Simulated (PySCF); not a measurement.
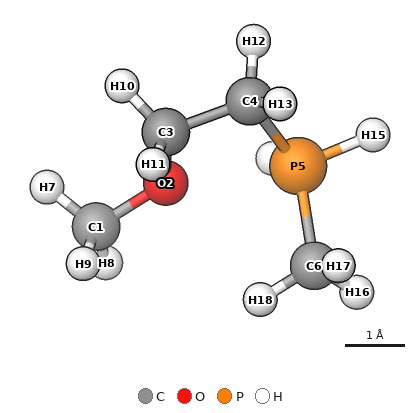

Figure 1. The input geometry (ball-and-stick view, seen at a tilt; atoms are numbered from 1 in the order of the input). Bond lengths as drawn: C–C 1.53 Å, C–H 1.09 to 1.10 Å, C–O 1.42 Å, C–P 1.80 to 1.83 Å and H–P 1.37 to 1.39 Å.

Spin–spin coupling calculation of C4H12OP (charge +1)

- system: C4H12OP, charge +1, SMILES COCC[PH2+]C
- method: B97-D/def2-SVPD indirect spin-spin coupling, non-relativistic, gas phase (PySCF 2.14.0)

The geometry comes from this level: GFN2-xTB. Figures and captions count atoms from 1; the log counts them from 0 in places.

### Input
```
{"job": {"kind": "j", "xc": "B97-D", "basis": "def2-SVPD"}, "charge": 1, "multiplicity": 1}
C      1.717113    -1.003385     0.773747
O      0.764375    -0.087472     0.257144
C      1.197398     0.711037    -0.832150
C     -0.087133     1.465272    -1.174430
P     -1.368991     0.573285    -0.228671
C     -1.790502    -1.090155    -0.775932
H      2.585394    -0.466927     1.162066
H      1.231213    -1.539945     1.585721
H      2.039917    -1.709816     0.004446
H      2.014390     1.373861    -0.528627
H      1.546027     0.081416    -1.659016
H     -0.069503     2.505040    -0.838542
H     -0.339316     1.452967    -2.237596
H     -1.263427     0.698577     1.129835
H     -2.513093     1.307770    -0.499058
H     -2.732841    -1.382196    -0.310299
H     -1.923233    -1.075524    -1.859747
H     -1.016546    -1.807486    -0.510069
```

The first line tells a small driver script what to run in PySCF; the rest is the geometry in Å.

Machine: 1 CPU thread, shared host.

Launched with:
```bash
OMP_NUM_THREADS=1 python <driver script> task.json out
```

### Output
```
coarse grid: 14496 points
cycle   1  E = -575.3632963179  dE =  6.048e-01  |g| = 6.158e-01  |ddm| = 6.364e+00
cycle   2  E = -575.1627901965  dE =  2.005e-01  |g| = 1.154e+00  |ddm| = 1.897e+00
cycle   3  E = -575.4380471459  dE = -2.753e-01  |g| = 1.862e-01  |ddm| = 1.148e+00
cycle   4  E = -575.4452449423  dE = -7.198e-03  |g| = 5.028e-02  |ddm| = 2.967e-01
cycle   5  E = -575.4458448038  dE = -5.999e-04  |g| = 1.066e-02  |ddm| = 8.732e-02
cycle   6  E = -575.4458747555  dE = -2.995e-05  |g| = 3.333e-03  |ddm| = 2.612e-02
cycle   7  E = -575.4458777739  dE = -3.018e-06  |g| = 6.134e-04  |ddm| = 7.043e-03
final grid: 132432 points
cycle   8  E = -575.5318372970  dE = -6.523e-05  |g| = 8.633e-03  |ddm| = 2.169e-01
cycle   9  E = -575.5318063737  dE =  3.092e-05  |g| = 1.445e-02  |ddm| = 2.483e-02
cycle  10  E = -575.5318534919  dE = -4.712e-05  |g| = 2.122e-03  |ddm| = 1.561e-02
cycle  11  E = -575.5318543911  dE = -8.992e-07  |g| = 3.327e-04  |ddm| = 2.351e-03
cycle  12  E = -575.5318544190  dE = -2.797e-08  |g| = 9.526e-05  |ddm| = 7.180e-04
cycle  13  E = -575.5318544212  dE = -2.162e-09  |g| = 3.283e-05  |ddm| = 1.847e-04
cycle  14  E = -575.5318544215  dE = -2.644e-10  |g| = 6.880e-06  |ddm| = 5.591e-05
```

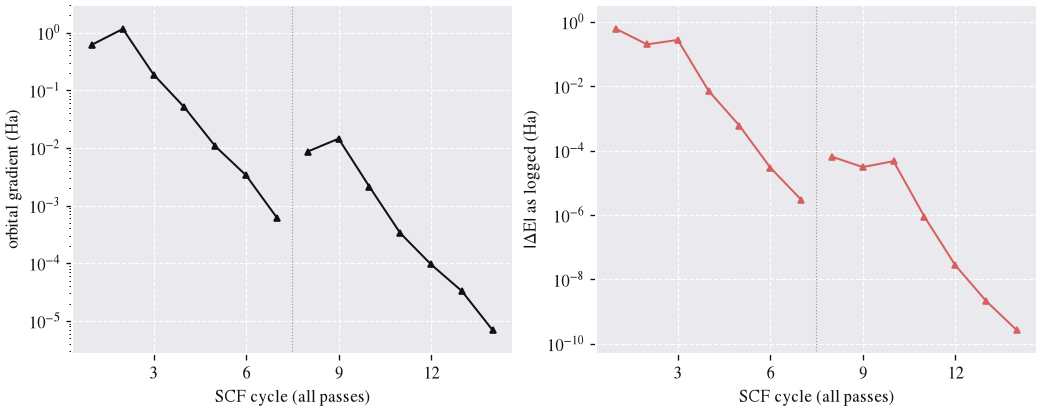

Figure 2. Convergence of the self-consistent field: orbital gradient and size of the energy change against the SCF cycle. The dotted line marks the change from a coarse to the final integration grid. The first 7 cycles use a coarse grid, the final grid takes over at cycle 8, and the field converges after 14 cycles in all.

```
converged SCF energy = -575.5318544215

Indirect spin-spin couplings (Hz)
  i      j    bonds     total        FC       PSO       DSO        SD
  0 C    1 O    1     19.573    20.683    -0.977    -0.134         -
  0 C    2 C    2     -1.819    -1.594    -0.196    -0.029         -
  0 C    3 C    3     11.591    11.709    -0.026    -0.092         -
  0 C    4 P    4     -0.459    -0.589     0.240    -0.093    -0.018
  0 C    5 C    5     -0.184    -0.199     0.030    -0.015         -
  0 C    6 H    1    179.396   178.596     0.040     0.760         -
  0 C    7 H    1    174.800   174.000     0.047     0.753         -
  0 C    8 H    1    172.332   171.499     0.056     0.777         -
  0 C    9 H    3      0.791     0.805     0.056    -0.071         -
  0 C   10 H    3      1.889     1.871     0.028    -0.011         -
  0 C   12 H    4      0.934     1.056     0.248    -0.370         -
  0 C   13 H    5      0.545     0.526     0.096    -0.077         -
  0 C   14 H    5      0.464     0.714     0.205    -0.454         -
  0 C   17 H    6      0.191     0.106    -0.148     0.233         -
  1 O    2 C    1     14.690    15.776    -0.928    -0.157         -
  1 O    3 C    2    -22.770   -23.023     0.293    -0.040         -
  1 O    4 P    3    -25.008   -21.455    -2.620    -0.109    -0.824
  1 O    5 C    4     -6.754    -6.762     0.035    -0.027         -
  1 O    6 H    2     -0.758    -0.340    -0.497     0.079         -
  1 O    7 H    2     -7.234    -6.621    -0.630     0.017         -
  1 O    8 H    2     -0.918    -0.496    -0.504     0.082         -
  1 O    9 H    2     -2.872    -2.464    -0.466     0.057         -
  1 O   10 H    2     -1.955    -1.539    -0.468     0.051         -
  1 O   11 H    3     -1.249    -1.261    -0.078     0.090         -
  1 O   12 H    3     -7.263    -7.312    -0.133     0.181         -
  1 O   13 H    4     -9.944   -10.033     0.363    -0.274         -
  1 O   14 H    4    -19.223   -19.450    -0.091     0.318         -
  1 O   15 H    5     -0.967    -1.034    -0.032     0.099         -
  1 O   16 H    5     -0.239    -0.279    -0.016     0.056         -
  1 O   17 H    5     -1.137    -1.096     0.222    -0.264         -
  2 C    3 C    1     76.323    76.330    -0.270     0.262         -
  2 C    4 P    2    -15.227   -14.692    -0.308     0.030    -0.257
  2 C    5 C    3     -0.413    -0.398     0.005    -0.020         -
  2 C    6 H    3      2.494     2.483     0.014    -0.003         -
  2 C    7 H    3     13.827    14.002     0.385    -0.560         -
  2 C    8 H    3      2.441     2.417     0.014     0.009         -
  2 C    9 H    1    185.982   185.151    -0.199     1.029         -
  2 C   10 H    1    178.439   177.549    -0.168     1.058         -
  2 C   11 H    2     -7.162    -7.122     0.008    -0.048         -
  2 C   12 H    2     -4.933    -4.934     0.057    -0.057         -
  2 C   13 H    3     -0.850    -0.753     0.114    -0.211         -
  2 C   14 H    3      2.866     3.165     0.199    -0.498         -
  2 C   15 H    4     -0.571    -0.423     0.210    -0.358         -
  3 C    4 P    1    111.696   110.344    -3.002     0.242     4.112
  3 C    5 C    2     -0.454    -0.411    -0.003    -0.040         -
  3 C    6 H    4     -0.356    -0.313     0.229    -0.272         -
  3 C    8 H    4     -0.558    -0.500     0.200    -0.258         -
  3 C    9 H    2     -3.834    -3.863     0.114    -0.085         -
  3 C   10 H    2     -4.878    -4.867     0.051    -0.062         -
  3 C   11 H    1    170.225   168.703     0.564     0.958         -
  3 C   12 H    1    166.571   165.048     0.569     0.955         -
  3 C   13 H    2     -1.530    -1.277     0.088    -0.342         -
  3 C   14 H    2      7.242     7.426    -0.071    -0.113         -
  3 C   15 H    3      5.600     5.884     0.159    -0.443         -
  3 C   16 H    3      1.691     1.702    -0.041     0.031         -
  3 C   17 H    3     -0.278    -0.164     0.050    -0.164         -
  4 P    5 C    1    114.126   114.368    -3.989     0.198     3.549
  4 P    6 H    5     -0.402    -0.307     0.429    -0.457    -0.067
  4 P    8 H    5     -0.408    -0.369     0.375    -0.337    -0.077
  4 P    9 H    3     10.968    11.072     0.450    -0.540    -0.014
  4 P   10 H    3      0.389     0.543     0.280    -0.336    -0.097
  4 P   11 H    2    -16.483   -16.212    -0.215    -0.115     0.060
  4 P   12 H    2    -15.236   -15.054    -0.144    -0.129     0.091
  4 P   13 H    1    461.957   461.038    -0.082     0.771     0.230
  4 P   14 H    1    302.512   301.870     0.351     0.674    -0.383
  4 P   15 H    2    -10.979   -10.300    -0.520    -0.190     0.031
  4 P   16 H    2    -13.352   -12.979    -0.325    -0.159     0.111
  4 P   17 H    2    -17.652   -17.530    -0.297    -0.168     0.343
  5 C    6 H    6      0.183     0.248     0.207    -0.272         -
  5 C    9 H    4      0.468     0.601     0.236    -0.369         -
  5 C   11 H    3      6.270     6.572     0.174    -0.476         -
  5 C   12 H    3      1.457     1.468     0.022    -0.033         -
  5 C   13 H    2      0.733     1.033     0.076    -0.377         -
  5 C   14 H    2      2.187     2.399     0.007    -0.219         -
  5 C   15 H    1    161.172   159.569     0.896     0.707         -
  5 C   16 H    1    157.242   155.614     0.894     0.734         -
  5 C   17 H    1    166.493   164.988     0.736     0.769         -
  6 H    7 H    2    -13.490   -12.897     1.944    -2.538         -
  6 H    8 H    2    -10.274    -9.711     1.912    -2.476         -
  6 H    9 H    4      0.811     0.436    -0.853     1.228         -
  6 H   10 H    4      0.585     0.703     0.498    -0.616         -
  6 H   12 H    5     -0.464    -0.129     0.989    -1.324         -
  6 H   13 H    6      0.150     0.130     0.505    -0.486         -
  6 H   15 H    7     -0.232     0.095     0.817    -1.144         -
  6 H   16 H    7     -0.356    -0.032     0.842    -1.165         -
  7 H    8 H    2    -12.030   -11.446     1.943    -2.528         -
  7 H    9 H    4     -0.791    -0.341     1.333    -1.784         -
  7 H   10 H    4     -0.749    -0.308     1.318    -1.759         -
  7 H   11 H    5     -0.394    -0.040     0.930    -1.284         -
  7 H   12 H    5     -0.521    -0.107     1.036    -1.450         -
  7 H   13 H    6      0.688     0.294    -0.312     0.707         -
  7 H   14 H    6     -0.643     0.135     0.575    -1.353         -
  7 H   16 H    7     -0.215    -0.002     0.568    -0.781         -
  7 H   17 H    7      0.464     0.067    -0.871     1.268         -
  8 H    9 H    4      0.604     0.771     0.620    -0.787         -
  8 H   10 H    4      0.989     0.532    -1.029     1.486         -
  8 H   11 H    5     -0.227     0.143     1.042    -1.411         -
  8 H   12 H    5     -0.152     0.043     0.608    -0.803         -
  8 H   14 H    6     -0.834    -0.059     0.764    -1.540         -
  8 H   15 H    7     -0.172    -0.000     0.506    -0.678         -
  8 H   17 H    7      0.458     0.059    -0.912     1.312         -
  9 H   10 H    2    -10.218    -9.835     1.536    -1.918         -
  9 H   11 H    3      6.004     5.698    -0.174     0.480         -
  9 H   12 H    3      1.151     1.582     1.246    -1.678         -
  9 H   13 H    4     -0.455    -0.215     0.627    -0.867         -
  9 H   14 H    4     -1.338    -0.530     0.919    -1.727         -
  9 H   15 H    5     -0.330     0.212     1.025    -1.567         -
  9 H   16 H    5     -0.438    -0.036     0.865    -1.266         -
  9 H   17 H    5     -0.381    -0.039     0.908    -1.250         -
 10 H   11 H    3      4.415     5.029     1.598    -2.211         -
 10 H   12 H    3      5.379     5.061    -0.188     0.506         -
 10 H   13 H    4     -0.814    -0.051     1.168    -1.931         -
 10 H   14 H    4     -1.326    -0.414     0.880    -1.792         -
 10 H   15 H    5     -0.345     0.030     0.764    -1.139         -
 10 H   16 H    5      0.184     0.047    -0.264     0.402         -
 10 H   17 H    5      0.229     0.016    -0.390     0.602         -
 11 H   12 H    2    -14.728   -14.644     1.897    -1.980         -
 11 H   13 H    3      1.166     1.422     0.126    -0.383         -
 11 H   14 H    3      0.588     0.552     0.008     0.028         -
 11 H   16 H    4     -0.734    -0.174     0.775    -1.335         -
 11 H   17 H    4     -1.033    -0.307     0.988    -1.714         -
 12 H   13 H    3      5.849     7.524     1.221    -2.895         -
 12 H   14 H    3      0.458     0.492     0.078    -0.113         -
 12 H   15 H    4     -0.828    -0.296     0.730    -1.262         -
 12 H   16 H    4      0.310    -0.066    -0.713     1.089         -
 12 H   17 H    4     -0.278    -0.012     0.414    -0.680         -
 13 H   14 H    2     -3.805    -2.571     0.598    -1.832         -
 13 H   15 H    3      0.359     0.699     0.216    -0.556         -
 13 H   16 H    3      8.255     9.964     1.236    -2.945         -
 13 H   17 H    3      0.454     0.907     0.277    -0.730         -
 14 H   15 H    3      1.657     1.613     0.061    -0.017         -
 14 H   16 H    3      0.587     0.749     0.215    -0.378         -
 14 H   17 H    3      8.107     9.554     1.273    -2.720         -
 15 H   16 H    2    -13.683   -13.486     2.222    -2.419         -
 15 H   17 H    2    -13.218   -12.992     2.150    -2.376         -
 16 H   17 H    2    -13.284   -13.073     2.102    -2.312         -
```

### Results in brief

```json
{"quantity": "outcome", "value": "converged"}
{"quantity": "total energy", "value": "−575.531854 hartree"}
{"quantity": "HOMO", "value": "−10.87 eV"}
{"quantity": "LUMO", "value": "−4.70 eV"}
{"quantity": "wall time", "value": "32 s"}
{"quantity": "peak memory", "value": "0.7 GiB"}
```

### Notes

Settings chosen away from the usual ones: B97-D/def2-SVPD.

Hardware used: one thread of Intel Xeon Platinum 8488C. The machine was shared with other jobs.
